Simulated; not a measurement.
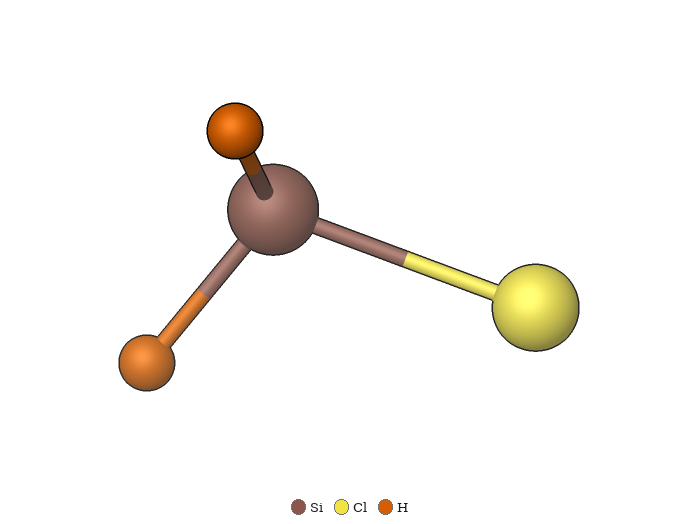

Rendered structure (ball-and-stick style).

Charge 0, doublet. The geometry was computed by an optimisation with PBE0-D4/def2-TZVP. No frequency run is at hand to confirm it as a minimum.

Q: Which formula does it have?

A: ClH2Si, 4 atoms: 1 chlorine, 2 hydrogen and 1 silicon.

Q: What is its SMILES?

A: [SiH2]Cl

Cost: the PBE0-D4/def2-TZVP relaxation behind this (4 atoms in its input) needed 7 s of wall time on 2 threads of Arm Neoverse V1. The host was shared, and the program was a development build.
